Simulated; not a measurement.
# WS2: single-point calculation

System: WS2 (slab, 3 atoms in the cell).
Method: DFT, PBEsol, plane waves, PAW, no spin polarisation.

The geometry comes from this level: r2SCAN. It belongs to a series of runs on one base structure; here: scf.occupations = fermi_dirac 0.5. Figures and captions count atoms from 1; the log counts them from 0 in places.

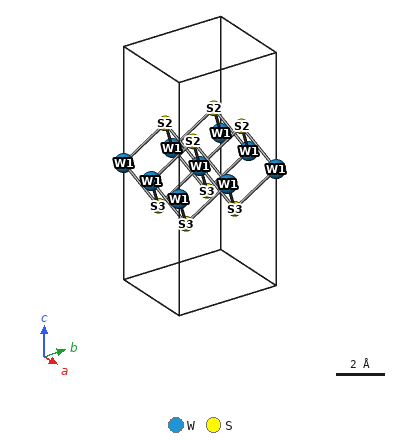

**Figure 1.** The structure (ball-and-stick view of the 2 × 2 repeat of the cell, with the vacuum cut short, seen slightly off an axis; atoms are numbered from 1 in the order of the input). An atom can appear more than once, as a periodic image. Near neighbours in the periodic cell (some may lie outside the picture): W has 6 S at 2.42 Å; S has 3 W at 2.42 Å.

### Input
```yaml
crystal:
  lattice:
    - [3.2318841505, 0.0, 0.0]
    - [-1.6159420752, 2.7988937764, 0.0]
    - [0.0, 0.0, 30.3448279144]
  atoms:
    - { symbol: W, position: [0.0, 0.0, 0.2965909059] }
    - { symbol: S, position: [0.3333333333, 0.6666666667, 0.3474124203] }
    - { symbol: S, position: [0.6666666667, 0.3333333333, 0.2457693915] }
  periodic: [true, true, false]
kpoints:
  mp_grid: { grid: [6, 6, 1] }
hamiltonian:
  xc: pbesol
scf:
  occupations: { method: fermi_dirac, width: 0.5 }
  n_extra_bands: 4
output:
  forces: true
  stress: true
  eigenvalues: true
```

Launched with:
```bash
dft run input.yaml --threads 4 --pin off --max-ram 4608MiB --backend cpu --events-out ev --progress --plain --runs-dir out
```

### What the program printed
```
scf.n_extra_bands = 4 over 13 filled bands (N_el = 26.0): the run solves 17 bands
Engine: dft, aarch64-unknown-linux-gnu
Pseudopotentials: kind: paw
Pseudopotential: W, paw, valence charge 14, recommended cutoff 420 eV (normal), W.paw
Pseudopotential: S, paw, valence charge 6, recommended cutoff 420 eV (normal), S.paw
Functional definition: PBEsol
  exchange = pbesol_x
  correlation = pbesol_c
Crystal: 3 atoms, lattice volume = 274.490 Å³
Basis set: ecut = 420 eV, 5477 PW (Γ), exchange–correlation on 48×48×432 points (8 copies of the dense FFT grid, shifted against one another)
Bands: 17, of which v1, the nominal top of the filled ones, is band 13 counted from 1 (12 counted from 0)
Symmetry: 12 space group operations
Space group: P-3m1 (ITA 164), of the structure as read, at distance tolerance 6.5e-5 Å
k-points: 7 of 36
Non-local potential: W, projectors of the file, l = 0: 3, l = 1: 2, l = 2: 2, l = 3: 1
Non-local potential: S, projectors of the file, l = 0: 2, l = 1: 2, l = 2: 2
PAW form: soft (Blöchl's): semilocal exchange-correlation on the pseudo side does not see the compensation charge
PAW frozen core: W, regenerated for the run's functional, and the local potential with it (the file was generated under x = pbe(κ = 0.804, μ = 0.2195149727645171), c = pbe(β = 0.06672455060314922))
PAW frozen core: S, regenerated for the run's functional, and the local potential with it (the file was generated under x = pbe(κ = 0.804, μ = 0.2195149727645171), c = pbe(β = 0.06672455060314922))
PAW one-centre angular grid: W, 590 points (default); XC on 64 Gauss nodes
PAW one-centre angular grid: S, 110 points (default); XC on 64 Gauss nodes
Initial density: superposition of atomic densities (neutral atoms: chi_scale 0, normalization atom), corrected by the library's trained network
Initial wavefunctions: pseudopotential atomic-orbital guess
Functional: x = pbesol(κ = 0.804, μ = 0.12345679012345678), c = pbesol(β = 0.046)
SCF iter   1: F=—  HF=-12028.680062 eV  |F-HF|=—  |Δ(HF+E_count)|=         —  Δρ=3.62e-3  dr2=7.34e-2  ethr=1.77e-3  ⟨swp⟩=11.7  Hψ=1034  notcnv=0
preconditioner: auto → LDOS  [metal: Δε(μ)=0.704 eV  Ē_g=8.413 eV  σ=0.500 eV  W_gap=0.34  n_scr=16 (ndim 8)  ℏωp=9.5 eV  f_vac=0.770  D(μ)=1.44/eV (n_scr^D=8)  β→1.0]
SCF iter   2: F=—  HF=-12028.673693 eV  |F-HF|=—  |Δ(HF+E_count)|=   6.37e-3  Δρ=1.18e-3  dr2=5.95e-3  ethr=2.82e-4  ⟨swp⟩=3.1  Hψ=276  notcnv=0
SCF iter   3: F=—  HF=-12028.672952 eV  |F-HF|=—  |Δ(HF+E_count)|=   7.42e-4  Δρ=2.51e-4  dr2=3.79e-4  ethr=2.29e-5  ⟨swp⟩=3.6  Hψ=299  notcnv=0
SCF iter   4: F=—  HF=-12028.672931 eV  |F-HF|=—  |Δ(HF+E_count)|=   2.08e-5  Δρ=6.00e-5  dr2=1.26e-5  ethr=1.46e-6  ⟨swp⟩=3.3  Hψ=268  notcnv=0
SCF iter   5: F=—  HF=-12028.672928 eV  |F-HF|=—  |Δ(HF+E_count)|=   3.24e-6  Δρ=1.26e-5  dr2=8.09e-7  ethr=4.83e-8  ⟨swp⟩=3.9  Hψ=365  notcnv=0
SCF iter   6: F=-12028.672928 eV  HF=-12028.672928 eV  |F-HF|=1.24e-7  |Δ(HF+E_count)|=   4.88e-7  Δρ=3.14e-6  dr2=2.80e-8  ethr=3.85e-10  ⟨swp⟩=10.6  Hψ=851  notcnv=0
SCF 1 converged in 6 iterations: F = -12028.672928 eV  dr2 = 2.80e-8
  greatest PAW one-centre occupation: 1.000 electrons in one spin orbital (limit 2), on the W atom at site 0 (counted from 0), in its partial waves of l = 0
SCF converged after 6 iterations
Free energy (F): -12028.672928 eV
Harris-Foulkes:  -12028.672928 eV  (|F-HF|=1.24e-7)
Internal energy: -12027.484937 eV  (E = F + TS)
E sigma→0 (E₀):  -12028.078933 eV
Entropy (-TS):   -1.187991 eV (-395.997 meV/atom)
Fermi energy:    -5.109341 eV
--- Per-component energies (eV) ---
  E_band       = -622.791751
  E_kinetic    = 665.231569
  E_local      = -43312.637281  (includes V_loc(G=0)·N_el)
  E_nonlocal   = 60.821799
  E_hartree    = 21257.128544
  E_xc         = -457.212339
  E_vxc        = -412.998867  (∫ρ·V_xc dr)
  E_paw        = -9604.596507  (= ΣΔE_a)
  E_vpaw       = -137.483200  (= ΣTr[D̂ρ^β])
  E_aug_tail   = -0.000060  (compensation charges beyond the density's cutoff)
  E_ewald      = 19363.433647
  E_core_change = 0.345691  (= ΣΔE_core)
  E_smearing   = -1.187991  (= −TS)
  E_closure    = 0.000000  (closes the sum)
  Σ components = -12028.672928   (vs F -12028.672928, Δ=0.00e0)
--- Forces (eV/Å), atoms counted from 1 ---
  atom   1  W      0.00000000     0.00000000     0.00000000
  atom   2  S     -0.00000000     0.00000000     0.11486452
  atom   3  S      0.00000000    -0.00000000    -0.11486452
  max |Σ_I F_I| component: 1.39e-17 eV/Å
--- 2D stress c σ (N/m, compression-positive) ---
       -0.858734       0.000000       0.000000
        0.000000      -0.858734       0.000000
        0.000000       0.000000       0.000000
  P = ½ c Tr σ = -0.8587 N/m
--- Band table (eV; the first three rows and the last of 7) ---
  k-point 0: bands = ["-79.7548", "-43.9671", "-43.9375", "-43.9375", "-20.3723", "-18.7886", "-11.9657", "-9.2922", "-9.2922", "-8.0531", "-5.8122", "-5.8122", "-5.6372", "-5.5866", "-5.5866", "-1.4362", "-1.4362"]
  k-point 1: bands = ["-79.7513", "-44.0111", "-43.9547", "-43.9538", "-19.9206", "-18.6936", "-11.4321", "-10.2395", "-9.0920", "-8.2499", "-7.3630", "-6.9917", "-5.9860", "-4.5310", "-4.3800", "-2.2644", "-1.5342"]
  k-point 2: bands = ["-79.7445", "-44.1554", "-43.9890", "-43.9270", "-18.9306", "-18.3868", "-11.3782", "-10.6317", "-9.9445", "-9.1637", "-7.9144", "-7.1803", "-6.7675", "-3.7746", "-3.6548", "-1.2968", "-1.2412"]
  k-point 6: bands = ["-79.7394", "-44.1392", "-44.1392", "-43.9071", "-18.0446", "-18.0446", "-11.0708", "-10.9228", "-10.9228", "-9.0700", "-9.0700", "-8.9295", "-4.2846", "-4.1695", "-4.1695", "-1.2882", "-1.2882"]
```

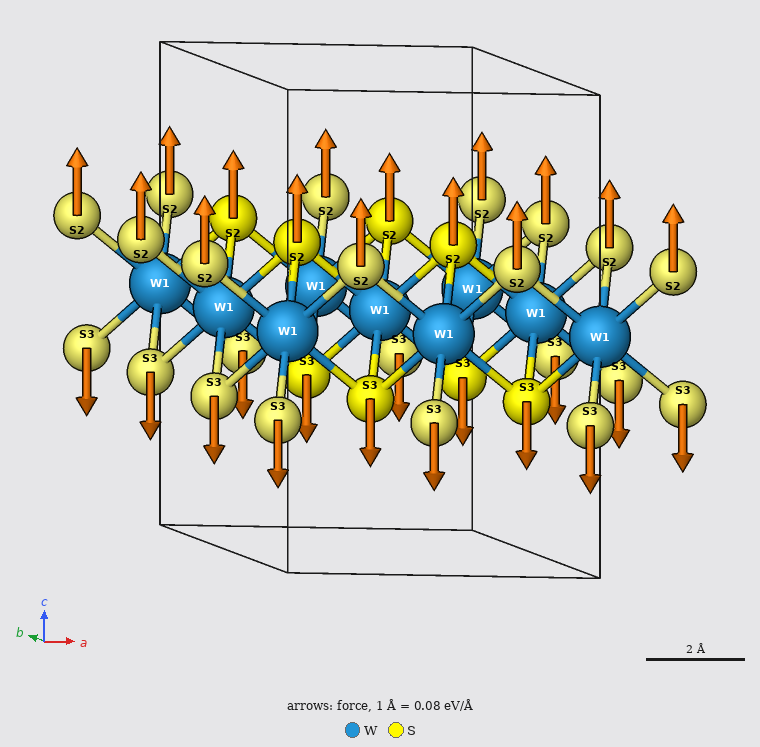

**Figure 2.** Forces on the atoms as orange arrows (ball-and-stick view of the 2 × 2 repeat of the cell, with the vacuum cut short, seen slightly off an axis; neighbours outside the cell are drawn fainter; atoms are numbered from 1 in the order of the input). The largest act on S2, S3 (0.11 eV/Å). The geometry is not a stationary point of this energy.

### Key numbers

```tsv
quantity	value
outcome	converged
electrons treated	26
free energy	−12028.6729 eV
Fermi energy	−5.109 eV
band gap	none (metallic)
largest force (length of the vector)	0.115 eV/Å
hardware	4 threads of Arm Neoverse V1, 112 GiB of memory available, shared host
wall time	1.3 s (CPU time 4.3 s)
peak memory	0.51 GiB
```

Settings chosen away from the usual ones: scf.occupations = fermi_dirac 0.5. Spin–orbit coupling is left out, which matters for W.
